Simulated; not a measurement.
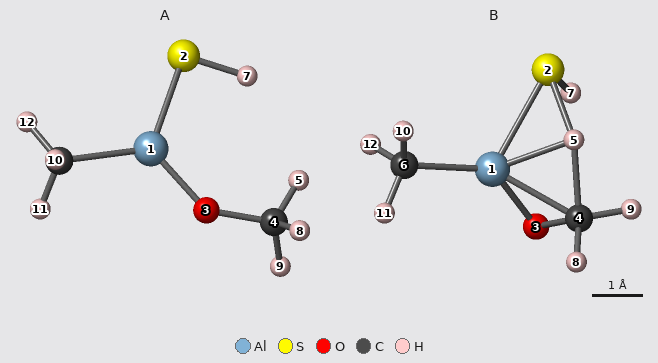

Two geometries of C2H7AlOS (started from a transition state, displaced along its imaginary mode), drawn at one scale. One is the start of a relaxation, the other its converged end. Style: ball-and-stick. Shown at a tilt.

Level of theory: RKS PBE0-D4/def2-TZVP. Settings: force threshold 0.005 eV/Å; at most 200 steps.

Which of the two is the end point?

Answer. Structure A is the relaxed one. Over 46 accepted moves (51 points after the start) the energy falls by 2.799 eV. Largest force component: 1.5 eV/Å at the start, 0.0043 eV/Å at the end. The line search rejected the trial steps at points 14, 34, 36, 47, 48 of the run, counted from 0. The forces were under the threshold at step 35 (counted from 0), but the run went on from there. The atom that moves furthest after the best rigid fit is H5 (1.56 Å). Largest moves by element: H 1.56 Å, O 1.36 Å, S 0.92 Å, Al 0.50 Å, C 0.49 Å. Among the contacts that change: S2–H5 1.665 → 3.435 Å, Al1–H5 1.789 → 3.074 Å, Al1–C4 2.008 → 2.875 Å, C4–H5 1.596 → 1.098 Å. Bonds break, among them: Al1–H5 (1.79 → 3.07 Å), S2–H5 (1.67 → 3.43 Å). Among the angles between lasting bonds that change: Al1–O3–C4 77.9° → 138.1°, O3–Al1–C6 135.6° → 119.7°, S2–Al1–O3 104.9° → 119.3°. Among other motions, groups turn about Al1–C6 by about 70°, Al1–O3 by about 65°, Al1–S2 by about 35°.

Time and hardware: the PBE0-D4/def2-TZVP run behind this (12 atoms in its input) took 98 s (wall time) on 8 threads of Arm Neoverse V2. Launch command: `dft run in.yaml --threads 8 --pin off --events-out ev --progress --plain --max-ram 19148MiB`. The host was shared with other jobs. The program was a development build.
